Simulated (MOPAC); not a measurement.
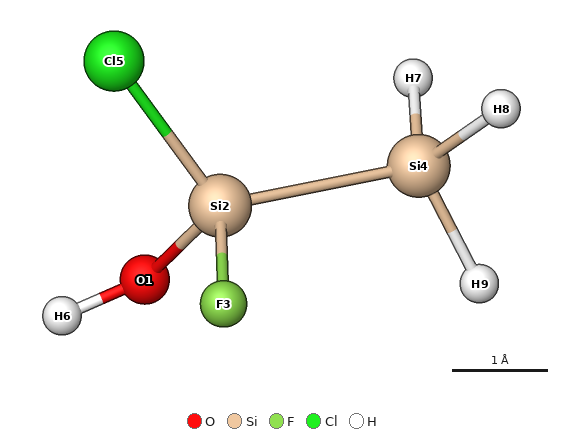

Fig. 1: The structure as given in the input (ball-and-stick view, seen at a tilt; atoms are numbered from 1 in the order of the input). Bond lengths as drawn: Cl–Si 2.02 Å, F–Si 1.62 Å, H–O 0.96 Å, H–Si 1.47 Å, O–Si 1.61 Å and Si–Si 2.29 Å.

**Si$_{2}$H$_{4}$ClOF: energy and gradient calculation**

- system: Si$_{2}$H$_{4}$ClOF, SMILES O[Si](F)([SiH3])Cl
- method: PM6, closed shell (MOPAC 23.2.5)

The geometry comes from this level: GFN2-xTB.

Input file (calc.mop)
```
PM6 1SCF BONDS GRADIENTS DISP AUX(PRECISION=6) THREADS=1
ClFH4OSi2, PM6

O     -0.546490 1     1.751480 1    -0.215610 1
Si     0.283210 1     0.439480 1    -0.656240 1
F      1.840400 1     0.888850 1    -0.619770 1
Si    -0.196080 1    -1.155720 1     0.916570 1
Cl    -0.006400 1     0.038750 1    -2.619140 1
H     -0.468230 1     2.605750 1    -0.639480 1
H     -1.611250 1    -1.533450 1     0.875310 1
H      0.596750 1    -2.369420 1     0.694990 1
H      0.108080 1    -0.665720 1     2.263370 1
```

Machine: 1 thread of Arm Neoverse V1, 24 GiB of memory available, shared host.

Run as:
```bash
mopac calc.mop
```

The program's output
```
MOPAC v23.2.5
PM6 CALCULATION RESULTS

 *  PM6        - The PM6 Hamiltonian to be used
 *  1SCF       - DO 1 SCF AND THEN STOP
 *  THREADS=1  - MULTI-THREADING NOT USED
 *  AUX        - OUTPUT AUXILIARY INFORMATION
 *  GRADIENTS  - ALL GRADIENTS TO BE PRINTED
 *  DISP       - PRINT DISPERSION AND HYDROGEN BOND ENERGIES
 *  BONDS      - FINAL BOND-ORDER MATRIX TO BE PRINTED
PM6 1SCF BONDS GRADIENTS DISP AUX(PRECISION=6) THREADS=1
 ClFH4OSi2, PM6

   ATOM   CHEMICAL          X               Y               Z
  NUMBER   SYMBOL      (ANGSTROMS)     (ANGSTROMS)     (ANGSTROMS)

     1       O         -0.54649000  *   1.75148000  *  -0.21561000  *
     2      Si          0.28321000  *   0.43948000  *  -0.65624000  *
     3       F          1.84040000  *   0.88885000  *  -0.61977000  *
     4      Si         -0.19608000  *  -1.15572000  *   0.91657000  *
     5      Cl         -0.00640000  *   0.03875000  *  -2.61914000  *
     6       H         -0.46823000  *   2.60575000  *  -0.63948000  *
     7       H         -1.61125000  *  -1.53345000  *   0.87531000  *
     8       H          0.59675000  *  -2.36942000  *   0.69499000  *
     9       H          0.10808000  *  -0.66572000  *   2.26337000  *

          CARTESIAN COORDINATES

    NO.       ATOM           X           Y           Z

     1         O         -0.5465      1.7515     -0.2156
     2        Si          0.2832      0.4395     -0.6562
     3         F          1.8404      0.8889     -0.6198
     4        Si         -0.1961     -1.1557      0.9166
     5        Cl         -0.0064      0.0387     -2.6191
     6         H         -0.4682      2.6058     -0.6395
     7         H         -1.6113     -1.5334      0.8753
     8         H          0.5968     -2.3694      0.6950
     9         H          0.1081     -0.6657      2.2634

           Empirical Formula: H4 O Si2 F Cl  =     9 atoms

      MOLECULAR POINT GROUP   :   C1

      RHF CALCULATION, NO. OF DOUBLY OCCUPIED LEVELS = 16

 -------------------------------------------------------------------------------
 PM6 1SCF BONDS GRADIENTS DISP AUX(PRECISION=6) THREADS=1
 ClFH4OSi2, PM6

     1SCF WAS SPECIFIED, SO BFGS WAS NOT USED
     SCF FIELD WAS ACHIEVED

                              PM6 CALCULATION

          FINAL HEAT OF FORMATION =       -203.99927 KCAL/MOL =    -853.53293 KJ/MOL

          TOTAL ENERGY            =     -28179.56705 KCAL/MOL = ELECTRONIC ENERGY + CORE-CORE REPULSION
          ENERGY OF ATOMS         =      27975.56779 KCAL/MOL
                              SUM =       -203.99927 KCAL/MOL
          DISPERSION ENERGY       =          0.00000 KCAL/MOL
                              SUM =       -203.99927 KCAL/MOL = FINAL HEAT OF FORMATION

          TOTAL ENERGY            =      -1221.98168 EV
          ELECTRONIC ENERGY       =      -3180.36934 EV
          CORE-CORE REPULSION     =       1958.38765 EV
          COSMO AREA              =        143.93 SQUARE ANGSTROMS
          COSMO VOLUME            =        139.28 CUBIC ANGSTROMS

          GRADIENT NORM           =         71.28288          =       23.76096 PER ATOM
          IONIZATION POTENTIAL    =          9.533005 EV
          HOMO LUMO ENERGIES (EV) =         -9.533 -0.571
          NO. OF FILLED LEVELS    =         16
          MOLECULAR WEIGHT        =        130.6534         POINT GROUP:  C1

          MOLECULAR DIMENSIONS (Angstroms)

            Atom       Atom       Distance
            H     8    H     6     5.25997
            H     9   Cl     5     4.54206
            F     3    H     7     3.87406

          SCF CALCULATIONS        =          1

          WALL-CLOCK TIME         =      0.008 SECONDS
          COMPUTATION TIME        =      0.014 SECONDS

          LARGEST ATOMIC GRADIENTS

          Atom     Label                     Cartesian Gradients           Cartesian Coordinates       |Gradient|
                                           X          Y          Z        X          Y          Z

             2      Si                 -20.131     31.118    -19.593    0.28321    0.43948   -0.65624     41.922
             4      Si                 -11.003    -25.805     27.792   -0.19608   -1.15572    0.91657     39.489
             3       F                  19.377      9.646     -2.748    1.84040    0.88885   -0.61977     21.819
             1       O                  -4.675    -14.769     15.038   -0.54649    1.75148   -0.21561     21.590
             6       H                  12.531     -7.965    -12.587   -0.46823    2.60575   -0.63948     19.466
             9       H                  -2.721     -5.454    -10.289    0.10808   -0.66572    2.26337     11.959
             7       H                  11.620      1.485      2.306   -1.61125   -1.53345    0.87531     11.940
             8       H                  -6.701      8.567      3.677    0.59675   -2.36942    0.69499     11.482
             5      Cl                   1.703      3.177     -3.596   -0.00640    0.03875   -2.61914      5.092

       FINAL  POINT  AND  DERIVATIVES

   PARAMETER     ATOM    TYPE            VALUE        GRADIENT
      1          1  O    CARTESIAN X    -0.546490     -4.674959  KCAL/ANGSTROM
      2          1  O    CARTESIAN Y     1.751480    -14.769007  KCAL/ANGSTROM
      3          1  O    CARTESIAN Z    -0.215610     15.037870  KCAL/ANGSTROM
      4          2 Si    CARTESIAN X     0.283210    -20.130983  KCAL/ANGSTROM
      5          2 Si    CARTESIAN Y     0.439480     31.118202  KCAL/ANGSTROM
      6          2 Si    CARTESIAN Z    -0.656240    -19.593045  KCAL/ANGSTROM
      7          3  F    CARTESIAN X     1.840400     19.376650  KCAL/ANGSTROM
      8          3  F    CARTESIAN Y     0.888850      9.645947  KCAL/ANGSTROM
      9          3  F    CARTESIAN Z    -0.619770     -2.748016  KCAL/ANGSTROM
     10          4 Si    CARTESIAN X    -0.196080    -11.003151  KCAL/ANGSTROM
     11          4 Si    CARTESIAN Y    -1.155720    -25.805045  KCAL/ANGSTROM
     12          4 Si    CARTESIAN Z     0.916570     27.791937  KCAL/ANGSTROM
     13          5 Cl    CARTESIAN X    -0.006400      1.703398  KCAL/ANGSTROM
     14          5 Cl    CARTESIAN Y     0.038750      3.176944  KCAL/ANGSTROM
     15          5 Cl    CARTESIAN Z    -2.619140     -3.596320  KCAL/ANGSTROM
     16          6  H    CARTESIAN X    -0.468230     12.531208  KCAL/ANGSTROM
     17          6  H    CARTESIAN Y     2.605750     -7.965305  KCAL/ANGSTROM
     18          6  H    CARTESIAN Z    -0.639480    -12.587033  KCAL/ANGSTROM
     19          7  H    CARTESIAN X    -1.611250     11.620314  KCAL/ANGSTROM
     20          7  H    CARTESIAN Y    -1.533450      1.484785  KCAL/ANGSTROM
     21          7  H    CARTESIAN Z     0.875310      2.306172  KCAL/ANGSTROM
     22          8  H    CARTESIAN X     0.596750     -6.701405  KCAL/ANGSTROM
     23          8  H    CARTESIAN Y    -2.369420      8.567295  KCAL/ANGSTROM
     24          8  H    CARTESIAN Z     0.694990      3.677378  KCAL/ANGSTROM
     25          9  H    CARTESIAN X     0.108080     -2.721073  KCAL/ANGSTROM
     26          9  H    CARTESIAN Y    -0.665720     -5.453815  KCAL/ANGSTROM
     27          9  H    CARTESIAN Z     2.263370    -10.288943  KCAL/ANGSTROM

   ATOM   CHEMICAL          X               Y               Z
  NUMBER   SYMBOL      (ANGSTROMS)     (ANGSTROMS)     (ANGSTROMS)

     1       O         -0.54649000  *   1.75148000  *  -0.21561000  *
     2      Si          0.28321000  *   0.43948000  *  -0.65624000  *
     3       F          1.84040000  *   0.88885000  *  -0.61977000  *
     4      Si         -0.19608000  *  -1.15572000  *   0.91657000  *
     5      Cl         -0.00640000  *   0.03875000  *  -2.61914000  *
     6       H         -0.46823000  *   2.60575000  *  -0.63948000  *
     7       H         -1.61125000  *  -1.53345000  *   0.87531000  *
     8       H          0.59675000  *  -2.36942000  *   0.69499000  *
     9       H          0.10808000  *  -0.66572000  *   2.26337000  *

                             CARTESIAN COORDINATES

   1    O       -0.546490000     1.751480000    -0.215610000
   2   Si        0.283210000     0.439480000    -0.656240000
   3    F        1.840400000     0.888850000    -0.619770000
   4   Si       -0.196080000    -1.155720000     0.916570000
   5   Cl       -0.006400000     0.038750000    -2.619140000
   6    H       -0.468230000     2.605750000    -0.639480000
   7    H       -1.611250000    -1.533450000     0.875310000
   8    H        0.596750000    -2.369420000     0.694990000
   9    H        0.108080000    -0.665720000     2.263370000

           Empirical Formula: H4 O Si2 F Cl  =     9 atoms

      MOLECULAR POINT GROUP   :   C1

                  EIGENVALUES
 -40.12784 -30.70204 -26.24554 -20.54598 -18.93710 -16.96611 -15.61452 -15.42914
 -14.68901 -13.94023 -13.56325 -12.08939 -11.89511 -11.64434 -11.58408  -9.53301
  -0.57146  -0.35164  -0.05333   0.67189   0.88884   1.08575   1.18119   1.24959
   1.71637   1.86445   1.96711   2.03345   3.07188   3.68581   3.99518   4.51876
   4.55240   5.30720  88.97762  89.04529  89.12515  89.40553  89.41088

              NET ATOMIC CHARGES AND DIPOLE CONTRIBUTIONS

  ATOM NO.   TYPE          CHARGE      No. of ELECS.   s-Pop       p-Pop       d-Pop
    1          O          -0.503618        6.5036     1.65162     4.85199
    2         Si           0.548300        3.4517     1.10257     1.19125     1.15788
    3          F          -0.338417        7.3384     1.93713     5.40128
    4         Si           0.186911        3.8131     1.22908     2.13159     0.45241
    5         Cl          -0.184296        7.1843     1.99259     5.18934     0.00237
    6          H           0.361518        0.6385     0.63848
    7          H          -0.024064        1.0241     1.02406
    8          H          -0.023836        1.0238     1.02384
    9          H          -0.022498        1.0225     1.02250
 DIPOLE           X         Y         Z       TOTAL
 POINT-CHG.    -1.801    -0.551     1.406     2.350
 HYBRID         0.551     1.085    -0.802     1.458
 SUM           -1.249     0.534     0.605     1.487

          ATOMIC ORBITAL ELECTRON POPULATIONS

     Atom    s        px        py        pz      x^2-y^2     xz        z^2       yz        xy
    1  O   1.65162   1.75092   1.40628   1.69479
    2 Si   1.10257   0.30446   0.42492   0.46187   0.26004   0.15809   0.23409   0.28246   0.22320
    3  F   1.93713   1.65115   1.86902   1.88112
    4 Si   1.22908   0.71630   0.70273   0.71257   0.09582   0.02259   0.13528   0.09254   0.10620
    5 Cl   1.99259   1.86650   1.83997   1.48287   0.00012   0.00051   0.00105   0.00058   0.00011
    6  H   0.63848
    7  H   1.02406
    8  H   1.02384
    9  H   1.02250

          BONDING CONTRIBUTION OF EACH M.O.

  0.2891  1.3401  0.1184  1.6102  1.7193  1.1882  0.5990  0.5598  0.8924  0.7428
  1.0624  1.2371  1.5808  1.0300  1.1824  1.9344 -0.4274 -0.4891 -1.8365 -0.7108
 -0.5591 -0.2856 -0.7084 -0.4201 -0.8109 -0.5624 -0.1757 -0.7937 -1.3352 -1.7063
 -1.4060 -1.6406 -1.6441 -1.5670 -0.0042 -0.0013 -0.0017 -0.0002 -0.0003

            (VALENCIES)   BOND ORDERS

     1  O     (2.247)     2 Si 1.355     6  H 0.829     5 Cl 0.022     4 Si 0.022     3  F 0.013

     2 Si     (4.647)     1  O 1.355     5 Cl 1.220     3  F 1.069     4 Si 0.929     6  H 0.031     7  H 0.016
                          8  H 0.015     9  H 0.014

     3  F     (1.122)     2 Si 1.069     4 Si 0.019     5 Cl 0.017     1  O 0.013

     4 Si     (3.901)     9  H 0.964     7  H 0.963     8  H 0.963     2 Si 0.929     5 Cl 0.033     1  O 0.022
                          3  F 0.019

     5 Cl     (1.302)     2 Si 1.220     4 Si 0.033     1  O 0.022     3  F 0.017

     6  H     (0.869)     1  O 0.829     2 Si 0.031

     7  H     (0.999)     4 Si 0.963     2 Si 0.016

     8  H     (0.999)     4 Si 0.963     2 Si 0.015

     9  H     (0.999)     4 Si 0.964     2 Si 0.014

 *                    *
 * JOB ENDED NORMALLY *
 *                    *

 TOTAL JOB TIME:             0.02 SECONDS

 == MOPAC DONE ==
```

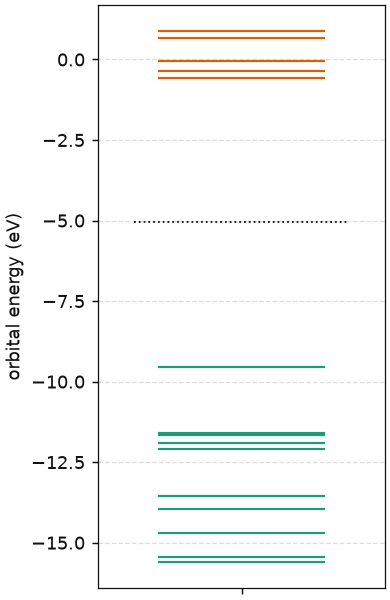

Fig. 2: Orbital energies near the frontier; the dotted line parts filled from empty levels, and levels within 0.02 eV of each other stand side by side. Highest filled −9.53 eV, lowest empty −0.57 eV, 8.96 eV apart.

Summary

| quantity | value |
| --- | --- |
| outcome | converged |
| total energy | −44.906998 hartree |
| dispersion energy | 0.000000 hartree |
| heat of formation | −204.00 kcal/mol |
| basis functions | 39 |
| largest force | 1.818 eV/Å |
| HOMO | −9.53 eV |
| LUMO | −0.57 eV |
| dipole moment | 1.49 D |
| peak memory | 0.073 GiB |

Remarks

MOPAC's energies along a path are heats of formation.
